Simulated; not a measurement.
# 1T-PbO2 monolayer in a perpendicular field

Wanted: the out-of-plane response of the 1T-PbO2 monolayer. A positive field points along +c.

Method: plane-wave DFT, PBE-D3(BJ), built-in PAW, in the first sound run; inputs show where later runs differ.

### Step 1. The structure

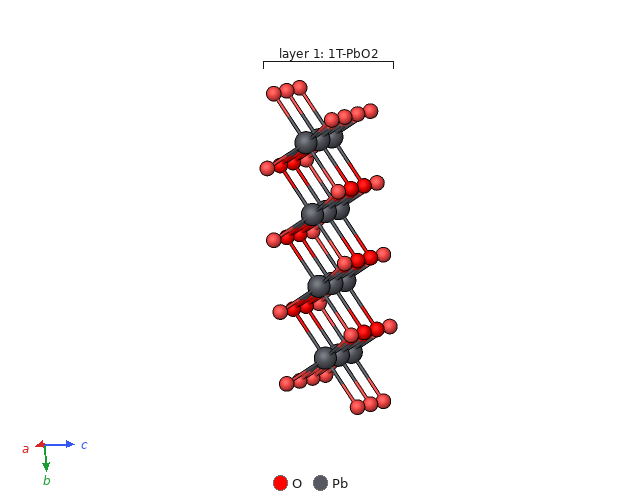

The cell as given, from the side, with the c axis across the page (oxygen red, lead dark grey). 2×3×1 cells are drawn. Some periodic images of atoms are drawn too.

The cell holds 3 atoms: 2 O and 1 Pb. Its edges and angles: a = 2.874 Å, b = 2.874 Å, c = 35.411 Å, α = 90.0°, β = 90.0°, γ = 120.0°. Vacuum lies along c.

### Step 2. Relaxation

The starting cell is a guess, so the in-plane lattice and the atoms are relaxed first, with the slab cut off from its images along the normal.

File input.yaml:

```yaml
crystal:
  lattice:
    - [2.874242, 0.0, 0.0]
    - [-1.437121, 2.4891665886, 0.0]
    - [0.0, 0.0, 35.4111357329]
  atoms:
    - { symbol: O, position: [0.6666666667, 0.3333333333, 0.4687790904] }
    - { symbol: Pb, position: [0.0, 0.0, 0.5] }
    - { symbol: O, position: [0.3333333333, 0.6666666667, 0.5312209096] }
  periodic: [true, true, false]
kpoints:
  mp_grid: { grid: [12, 12, 1] }
hamiltonian:
  xc: pbe
  dispersion: d3bj
scf:
  occupations: { method: fermi_dirac, width: 0.05 }
  convergence: { dr2_threshold: 1.0e-09 }
relax:
  f_tol: 0.004
  max_steps: 90
  cell: {}
output:
  write_potential: true
  write_density: true
  volumetric_format: npy
```

Launch:

```
> dft run input.yaml --threads 2 --pin off --max-ram 3072MiB --backend cpu --events-out ev --progress --plain --runs-dir out
```

Numbers of over 12 decimals in the logs are rounded to 6 here.

Log:

```text
Warning: relax.cell: scf.convergence.dr2_threshold = 1e-9 eV is looser than the 2.0119127238e-10 eV advised for a relaxation that steers and ends on the stress (1e-10 eV for each atom of the cell: 3, times the square of relax.cell.stress_2d_tol = 0.05 N/m over 12.2 Å (the atoms' height at the walk's start and 5 Å past either face), 4.095e-2 GPa, over a crystal's default 0.05). What an SCF threshold leaves in a stress goes as its square root, and in the free energy as the threshold itself, and one threshold admits the most on a small cell: [figures from the program's tests cut] Set scf.convergence.dr2_threshold to 2.0119127238e-10 eV or tighter. [rest of the remark cut]
Engine: dft, aarch64-unknown-linux-gnu
Pseudopotentials: kind: paw
Pseudopotential: O, paw, valence charge 6, recommended cutoff 420 eV (normal), O.paw
Pseudopotential: Pb, paw, valence charge 14, recommended cutoff 420 eV (normal), Pb.paw
Functional definition: PBE
  parameter kappa = 0.804
  parameter beta = 0.066725
  exchange = pbe_x(kappa = kappa, mu = beta*pi^2/3)
  correlation = pbe_c(beta = beta)
Crystal: 3 atoms, lattice volume = 253.348 Å³
Basis set: ecut = 420 eV, 4943 PW (Γ), exchange–correlation on 40×40×480 points (8 copies of the dense FFT grid, shifted against one another)
Bands: 17, of which v1, the nominal top of the filled ones, is band 13 counted from 1 (12 counted from 0)
Symmetry: 12 space group operations
Space group: P-3m1 (ITA 164), of the structure as read, at distance tolerance 6.3e-5 Å
k-points: 19 of 144
Non-local potential: O, projectors of the file, l = 0: 2, l = 1: 2, l = 2: 1
Non-local potential: Pb, projectors of the file, l = 0: 2, l = 1: 2, l = 2: 2, l = 3: 2
PAW form: soft (Blöchl's): semilocal exchange-correlation on the pseudo side does not see the compensation charge
PAW one-centre angular grid: O, 110 points (default); XC on 64 Gauss nodes
PAW one-centre angular grid: Pb, 590 points (default); XC on 64 Gauss nodes
Initial density: superposition of atomic densities (neutral atoms: chi_scale 0, normalization atom), corrected by the library's trained network
Initial wavefunctions: pseudopotential atomic-orbital guess
Functional: x = pbe(κ = 0.804, μ = 0.219515), c = pbe(β = 0.066725)
SCF iter   1: F=—  HF=-13035.109311 eV  |F-HF|=—  |Δ(HF+E_count)|=         —  Δρ=2.55e-3  dr2=1.51e-2  ethr=1.77e-3  ⟨swp⟩=20.6  Hψ=4433  notcnv=0
preconditioner: auto → Resta (q_TF=auto, 1.867 Å⁻¹)  ε∞=1.4  [insulator: Δε(μ)=2.857 eV  Ē_g=18.959 eV  σ=0.050 eV  W_gap=1.00  n_scr=20 (ndim 8)  ℏωp=11.9 eV  f_vac=0.848  D(μ)=0.00/eV (n_scr^D=0)  ε∞_Penn≈1.4  vacuum switching on, ρ_ref=2.6e-2 e/Å³]
SCF iter   2: F=—  HF=-13035.110380 eV  |F-HF|=—  |Δ(HF+E_count)|=   1.07e-3  Δρ=1.22e-3  dr2=2.34e-3  ethr=5.80e-5  ⟨swp⟩=5.3  Hψ=1211  notcnv=0
SCF iter   3: F=—  HF=-13035.111034 eV  |F-HF|=—  |Δ(HF+E_count)|=   6.54e-4  Δρ=5.16e-4  dr2=2.25e-4  ethr=8.98e-6  ⟨swp⟩=4.4  Hψ=964  notcnv=0
SCF iter   4: F=—  HF=-13035.111668 eV  |F-HF|=—  |Δ(HF+E_count)|=   6.33e-4  Δρ=1.68e-4  dr2=2.90e-5  ethr=8.64e-7  ⟨swp⟩=4.3  Hψ=876  notcnv=0
SCF iter   5: F=—  HF=-13035.111789 eV  |F-HF|=—  |Δ(HF+E_count)|=   1.21e-4  Δρ=2.41e-5  dr2=6.01e-7  ethr=1.11e-7  ⟨swp⟩=4.0  Hψ=896  notcnv=0
SCF iter   6: F=—  HF=-13035.111823 eV  |F-HF|=—  |Δ(HF+E_count)|=   3.44e-5  Δρ=3.29e-6  dr2=1.57e-8  ethr=2.31e-9  ⟨swp⟩=3.8  Hψ=888  notcnv=0
SCF iter   7: F=-13035.111823 eV  HF=-13035.111823 eV  |F-HF|=5.20e-10  |Δ(HF+E_count)|=   9.36e-8  Δρ=3.58e-7  dr2=1.79e-10  ethr=3.85e-12  ⟨swp⟩=17.4  Hψ=3593  notcnv=0
SCF 1 converged in 7 iterations: F = -13035.111823 eV  dr2 = 1.79e-10
  greatest PAW one-centre occupation: 0.993 electrons in one spin orbital (limit 2), on the Pb atom at site 1 (counted from 0), in its partial waves of l = 2
relax step   1: F+E_penalty+E_count = -13035.11182346 eV  Δ(F+E_penalty+E_count) = +0.000e0 eV  max|allowed force component| = 5.028e0 eV/Å  Δτ_max = 0.0000 Å  P = +58.597 N/m  Ω = 253.348 Å³  fix = [c, alpha, beta]  reactions: c +0.000 N/m  (7 SCF iters, accepted)
Crystal: 3 atoms, lattice volume = 279.211 Å³
Basis set: ecut = 420 eV, 5351 PW (Γ), exchange–correlation on 40×40×480 points (8 copies of the dense FFT grid, shifted against one another)
Initial density: handed on by an earlier stage of this run
Initial wavefunctions: those handed on with the density
iter 1 solved again at ethr=1.96e-3 eV; its pass at ethr=3.10e-3 eV (dr2=5.10e-1 eV) is discarded
SCF iter   1: F=—  HF=-13037.621700 eV  |F-HF|=—  |Δ(HF+E_count)|=         —  Δρ=1.54e-2  dr2=5.13e-1  ethr=1.96e-3  ⟨swp⟩=1.2  Hψ=3825  notcnv=0
preconditioner: auto → Resta (q_TF=auto, 1.837 Å⁻¹)  ε∞=1.4  [insulator: Δε(μ)=2.133 eV  Ē_g=17.472 eV  σ=0.050 eV  W_gap=1.00  n_scr=20 (ndim 8)  ℏωp=11.3 eV  f_vac=0.847  D(μ)=0.00/eV (n_scr^D=0)  ε∞_Penn≈1.4  vacuum switching on, ρ_ref=2.2e-2 e/Å³]
SCF iter   2: F=—  HF=-13037.469355 eV  |F-HF|=—  |Δ(HF+E_count)|=   1.52e-1  Δρ=5.07e-3  dr2=5.69e-2  ethr=1.96e-3  ⟨swp⟩=4.3  Hψ=943  notcnv=0  defer=1
SCF iter   3: F=—  HF=-13037.453690 eV  |F-HF|=—  |Δ(HF+E_count)|=   1.57e-2  Δρ=1.53e-3  dr2=4.18e-3  ethr=2.19e-4  ⟨swp⟩=5.9  Hψ=1074  notcnv=0  defer=1
SCF iter   4: F=—  HF=-13037.453679 eV  |F-HF|=—  |Δ(HF+E_count)|=   1.10e-5  Δρ=6.22e-4  dr2=4.85e-4  ethr=1.61e-5  ⟨swp⟩=3.4  Hψ=728  notcnv=0  defer=1
SCF iter   5: F=—  HF=-13037.453857 eV  |F-HF|=—  |Δ(HF+E_count)|=   1.78e-4  Δρ=1.13e-4  dr2=1.74e-5  ethr=1.87e-6  ⟨swp⟩=3.2  Hψ=662  notcnv=0  defer=1
SCF iter   6: F=—  HF=-13037.453833 eV  |F-HF|=—  |Δ(HF+E_count)|=   2.42e-5  Δρ=1.51e-5  dr2=4.02e-7  ethr=6.71e-8  ⟨swp⟩=3.9  Hψ=866  notcnv=0  defer=1
SCF iter   7: F=—  HF=-13037.453864 eV  |F-HF|=—  |Δ(HF+E_count)|=   3.09e-5  Δρ=3.32e-6  dr2=2.01e-8  ethr=1.55e-9  ⟨swp⟩=3.5  Hψ=792  notcnv=0  defer=1
SCF iter   8: F=-13037.453864 eV  HF=-13037.453864 eV  |F-HF|=1.31e-10  |Δ(HF+E_count)|=  9.86e-10  Δρ=2.18e-7  dr2=1.20e-10  ethr=3.85e-12  ⟨swp⟩=12.3  Hψ=3618  notcnv=0
SCF 2 converged in 8 iterations: F = -13037.453864 eV  dr2 = 1.20e-10
  Residual-converged pass: ⟨swp⟩=1.1  Hψ=404  notcnv=0  max |occ|·‖R‖ = 6.9e-9 eV (tolerance 1.0e-8 eV)  dr2=1.20e-10  dr2_onsite=1.01e-11  max |Δocc| = 6.2e-22
  greatest PAW one-centre occupation: 0.990 electrons in one spin orbital (limit 2), on the Pb atom at site 1 (counted from 0), in its partial waves of l = 2
[...]
relax step   6: F+E_penalty+E_count = -13038.45796604 eV  Δ(F+E_penalty+E_count) = -2.492e-4 eV  max|allowed force component| = 3.515e-4 eV/Å  Δτ_max = 0.0049 Å  P = -0.005 N/m  Ω = 334.307 Å³  energy of the carried Pulay correction = -3.669e-2 eV  fix = [c, alpha, beta]  reactions: c -0.000 N/m  (7 SCF iters, accepted)
relax step   7: F+E_penalty+E_count = -13038.70871571 eV  Δ(F+E_penalty+E_count) = -2.507e-1 eV  max|allowed force component| = 5.502e-3 eV/Å  Δτ_max = 0.0000 Å  P = +3.950 N/m  Ω = 334.307 Å³  fix = [c, alpha, beta]  reactions: c +0.000 N/m  stress off target by 3.95e0 N/m on what of the cell is left free  SCF on the basis re-selected at this cell (its energy is not comparable with the rows above)  (7 SCF iters)
relax step   8: F+E_penalty+E_count = -13038.75944045 eV  Δ(F+E_penalty+E_count) = -5.072e-2 eV  max|allowed force component| = 6.427e-3 eV/Å  Δτ_max = 0.0290 Å  P = +1.298 N/m  Ω = 346.822 Å³  energy of the carried Pulay correction = -6.404e-3 eV  fix = [c, alpha, beta]  reactions: c +0.000 N/m  (8 SCF iters, accepted)
relax step   9: F+E_penalty+E_count = -13038.76193205 eV  Δ(F+E_penalty+E_count) = -2.492e-3 eV  max|allowed force component| = 1.490e-2 eV/Å  Δτ_max = 0.0214 Å  P = -0.169 N/m  Ω = 355.146 Å³  energy of the carried Pulay correction = -1.181e-2 eV  fix = [c, alpha, beta]  reactions: c -0.000 N/m  (7 SCF iters, accepted)
relax step  10: F+E_penalty+E_count = -13038.76298764 eV  Δ(F+E_penalty+E_count) = -1.056e-3 eV  max|allowed force component| = 1.297e-3 eV/Å  Δτ_max = 0.0040 Å  P = -0.002 N/m  Ω = 353.988 Å³  energy of the carried Pulay correction = -1.100e-2 eV  fix = [c, alpha, beta]  reactions: c -0.000 N/m  (6 SCF iters, accepted)
relax step  11: F+E_penalty+E_count = -13038.77486939 eV  Δ(F+E_penalty+E_count) = -1.188e-2 eV  max|allowed force component| = 2.468e-3 eV/Å  Δτ_max = 0.0000 Å  P = +0.058 N/m  Ω = 353.988 Å³  fix = [c, alpha, beta]  reactions: c +0.000 N/m  stress off target by 5.85e-2 N/m on what of the cell is left free  SCF on the basis re-selected at this cell (its energy is not comparable with the rows above)  (6 SCF iters)
relax step  12: F+E_penalty+E_count = -13038.77476719 eV  Δ(F+E_penalty+E_count) = +1.022e-4 eV  max|allowed force component| = 2.711e-5 eV/Å  Δτ_max = 0.0004 Å  P = +0.002 N/m  Ω = 354.278 Å³  energy of the carried Pulay correction = -1.166e-4 eV  fix = [c, alpha, beta]  reactions: c +0.000 N/m  (5 SCF iters, accepted)
iter 1 solved again at ethr=6.08e-8 eV; its pass at ethr=3.10e-3 eV (dr2=1.58e-5 eV) is discarded
SCF iter   1: F=—  HF=-13038.774750 eV  |F-HF|=—  |Δ(HF+E_count)|=         —  Δρ=9.63e-6  dr2=8.24e-9  ethr=6.08e-8  ⟨swp⟩=7.2  Hψ=4964  notcnv=0
preconditioner: auto → Resta (q_TF=auto, 1.765 Å⁻¹)  ε∞=1.4  [insulator: Δε(μ)=1.335 eV  Ē_g=16.283 eV  σ=0.050 eV  W_gap=1.00  n_scr=18 (ndim 8)  ℏωp=10.1 eV  f_vac=0.850  D(μ)=0.00/eV (n_scr^D=0)  ε∞_Penn≈1.4  vacuum switching on, ρ_ref=1.9e-2 e/Å³]
SCF iter   2: F=—  HF=-13038.774801 eV  |F-HF|=—  |Δ(HF+E_count)|=   5.11e-5  Δρ=4.81e-6  dr2=2.00e-9  ethr=3.17e-11  ⟨swp⟩=6.1  Hψ=1225  notcnv=0
iter 3 met the thresholds in force, and the SCF goes on: an eigenvalue changes by 1.80 meV, over its tolerance of 1.02 meV (output.eigenvalues, Limitations)
SCF iter   3: F=-13038.774857 eV  HF=-13038.774854 eV  |F-HF|=2.10e-6  |Δ(HF+E_count)|=   5.31e-5  Δρ=4.51e-7  dr2=4.40e-11  ethr=3.85e-12  ⟨swp⟩=24.5  Hψ=3840  notcnv=0
iter 4 met the thresholds in force, and the SCF goes on: an eigenvalue changes by 1.47 meV, over its tolerance of 1.01 meV (output.eigenvalues, Limitations)
SCF iter   4: F=-13038.774857 eV  HF=-13038.774857 eV  |F-HF|=3.15e-8  |Δ(HF+E_count)|=   2.07e-6  Δρ=6.00e-8  dr2=3.68e-12  ethr=1.00e-12  ⟨swp⟩=12.4  Hψ=2440  notcnv=0
Mixer restart at iter 4: flushing history
SCF iter   5: F=-13038.774857 eV  HF=-13038.774857 eV  |F-HF|=2.55e-11  |Δ(HF+E_count)|=   3.15e-8  Δρ=1.76e-8  dr2=1.10e-12  ethr=1.00e-12  ⟨swp⟩=9.2  Hψ=2130  notcnv=0
SCF 13 converged in 5 iterations: F = -13038.774857 eV  dr2 = 1.10e-12
relax step  13: F+E_penalty+E_count = -13038.77485660 eV  Δ(F+E_penalty+E_count) = -8.941e-5 eV  max|allowed force component| = 2.790e-5 eV/Å  Δτ_max = 0.0000 Å  P = +0.002 N/m  Ω = 354.278 Å³  fix = [c, alpha, beta]  reactions: c +0.000 N/m  stress off target by 2.31e-3 N/m on what of the cell is left free  SCF on the basis re-selected at this cell (its energy is not comparable with the rows above)  (5 SCF iters)
basis re-selected at this cell: Δ(F+E_penalty+E_count) = -8.941e-5 eV, ΔP = +0.001 N/m vs the last step (what re-selecting the basis moved, of the pressure what is left beyond the Pulay correction that the steps carried, after the strain that the cell walked since its last selection, with what the two solves' SCF thresholds leave and, on support functions, any second-order correction that the steps lacked; it is no m [...]
WARN: The output density's exchange-correlation potential varies sharply where the density is thin. Do not read a vacuum level from v_tot or v_xc, or from such a field of the output density. On a cell that repeats whose density bears no net charge and no dipole along the vacuum's axis use v_es (v_loc + v_h of the components); under efield.dipole_correction with no amplitude use v_es + v_field, which holds any externa [...]
SCF converged after 5 iterations
an eigenvalue changed by more than its tolerance at an iteration that met the thresholds in force, so the SCF went on 2 times, its first undamped step at iteration 4: the last check found none over its tolerance
Free energy (F): -13038.774857 eV
Harris-Foulkes:  -13038.774857 eV  (|F-HF|=2.55e-11)
Internal energy: -13038.774856 eV  (E = F + TS)
E sigma→0 (E₀):  -13038.774856 eV
Entropy (-TS):   -0.000000 eV (-0.000 meV/atom)
Fermi energy:    -7.351451 eV
--- Per-component energies (eV) ---
  E_band       = -450.170820
  E_kinetic    = 637.747788
  E_local      = -49588.007228  (includes V_loc(G=0)·N_el)
  E_nonlocal   = 451.178624
  E_hartree    = 24393.020737
  E_xc         = -363.239641
  E_vxc        = -314.798485  (∫ρ·V_xc dr)
  E_paw        = -10731.862380  (= ΣΔE_a)
  E_vpaw       = -422.337724  (= ΣTr[D̂ρ^β])
  E_aug_tail   = 0.004712  (compensation charges beyond the density's cutoff)
  E_ewald      = 22162.722538
  E_disp       = -0.340006  (pairwise vdW)
  E_smearing   = -0.000000  (= −TS)
  E_closure    = 0.000000  (closes the sum)
  Σ components = -13038.774857   (vs F -13038.774857, Δ=0.00e0)
--- Forces (eV/Å), atoms counted from 1 ---
  atom   1  O     -0.00000000    -0.00000000     0.00002790
  atom   2  Pb     0.00000000     0.00000000     0.00000000
  atom   3  O      0.00000000     0.00000000    -0.00002790
  max |Σ_I F_I| component: 9.25e-18 eV/Å
--- 2D stress c σ (N/m, compression-positive) ---
        0.002312      -0.000000      -0.000000
        0.000000       0.002312       0.000000
       -0.000000       0.000000       0.000000
  P = ½ c Tr σ = 0.0023 N/m
--- Band table (eV; the first three rows and the last of 19) ---
  k-point 0: bands = [... 9 lower, -9.2649, -8.6546, -8.4372, -8.4372, -6.7831, -2.9070, -0.3106, -0.1925]
  k-point 1: bands = [... 9 lower, -9.3634, -8.7560, -8.4518, -8.4245, -6.5366, -2.6687, -0.2356, -0.0687]
  k-point 2: bands = [... 9 lower, -9.6254, -8.9566, -8.4272, -8.3912, -5.9797, -2.1095, -0.0880, 0.3023]
  k-point 18: bands = [... 9 lower, -11.0389, -10.3399, -8.2071, -8.2071, -4.2884, 0.8368, 1.0754, 1.0754]
  the weakly bound empty levels are not read free of the cell's end (no_gap_told)
--- Relaxed structure (10 steps of the walk, 10 accepted, 3 SCFs on fresh bases) ---
  F+E_penalty+E_count = -13038.77485660 eV   max|allowed force component| = 2.790e-5 eV/Å   (the final SCF, on the basis selected at the relaxed cell)
  cell:  # Å, volume = 354.2776 Å³
    - [3.398886, 0.0, 0]
    - [-1.699443, 2.943522, 0]
    - [0, 0, 35.4111357329]
  atoms:
    - { symbol: O, position: [0.666667, 0.333333, 0.469869] }
    - { symbol: Pb, position: [0, 0, 0.500000] }
    - { symbol: O, position: [0.333333, 0.666667, 0.530131] }
```

The job ended after 84 s (2 threads of Arm Neoverse N1, shared host; peak memory 0.56 GiB; 2.7 min of CPU time).

Relaxation path:

```
step  energy less that of the first step (eV)  largest force component (eV/Å)  volume (Å³)
   1                                   0.0000                          5.0280       253.35
   2                                  -2.3420                          1.0827       279.21
   3                                  -3.1080                          0.5088       306.26
   4                                  -3.3417                          0.1797       331.08
   5                                  -3.3459                          0.0572       334.19
   6                                  -3.3461                          0.0004       334.31
  7*                                  -3.5969                          0.0055       334.31
   8                                  -3.6476                          0.0064       346.82
   9                                  -3.6501                          0.0149       355.15
  10                                  -3.6512                          0.0013       353.99
 11*                                  -3.6630                          0.0025       353.99
  12                                  -3.6629                          0.0000       354.28
 13*                                  -3.6630                          0.0000       354.28
```

Relaxation steps marked * repeat the geometry before them on a plane-wave basis chosen anew for their cell, so energy and pressure can jump there.

The run keeps the 12 symmetry operations that it works with, so distortions that break them were not tested.

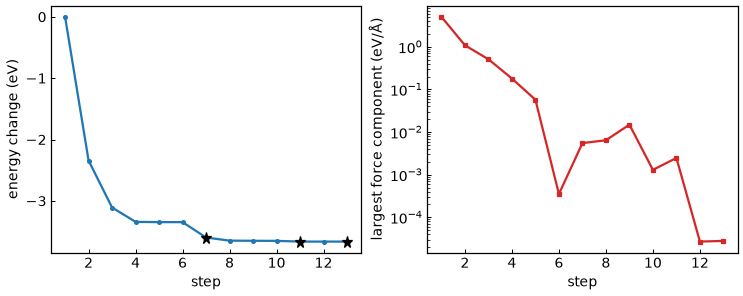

Energy and largest force along the relaxation. Stars mark steps on a basis chosen anew.

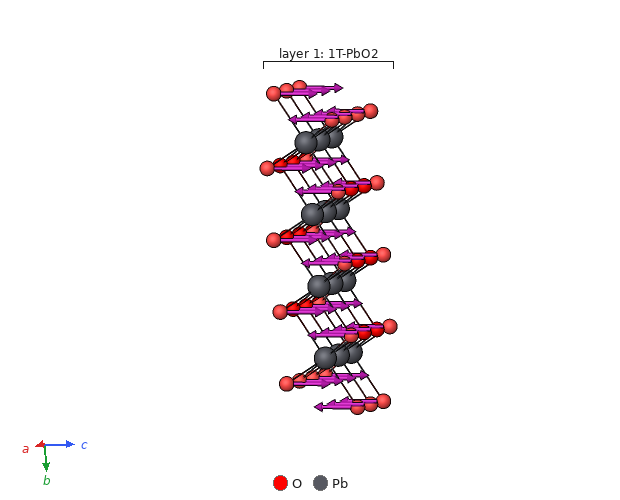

Displacements in the relaxation, exaggerated, measured against the changing cell; the longest in the cell stands for 0.04 Å. 2×3×1 cells are drawn. Some periodic images of atoms are drawn too.

```
cell as run  before  after   change
      a (Å)   2.874  3.399  +18.3 %
      b (Å)   2.874  3.399  +18.3 %
```

The atoms that moved most (Å, along periodic axes as changes of fractional coordinates times the final cell, across vacuum about the mean position):

| atom | dx | dy | dz | length |
| --- | --- | --- | --- | --- |
| O3 | 0.000 | 0.000 | -0.039 | 0.039 |
| O1 | 0.000 | 0.000 | 0.039 | 0.039 |

Final coordinates:

```xyz
3
Lattice="3.3989 0.0000 0.0000 -1.6994 2.9435 0.0000 0.0000 0.0000 35.4111" Properties=species:S:1:pos:R:3
O     1.6994    0.9812   16.6386
Pb    0.0000    0.0000   17.7056
O     0.0000    1.9623   18.7725
```

The lattice constant a goes from 2.874 to 3.399 Å.

[end of part 1 of 4]

[Logs are printed without paths, hosts, clocks, repeated set-up lines and the standing remarks that a program may print on its own settings, such as how far it seeks lower states.]

[Hosts, paths, dates, database ids (printed as entryN), source tags and the programs' standing remarks are cut or masked in the printed files.]

[Maps of the electrostatic potential energy from the program leave out the sawtooth potential of an applied field or a dipole correction, so their vacuum need not be flat; planar profiles and work functions include it.]
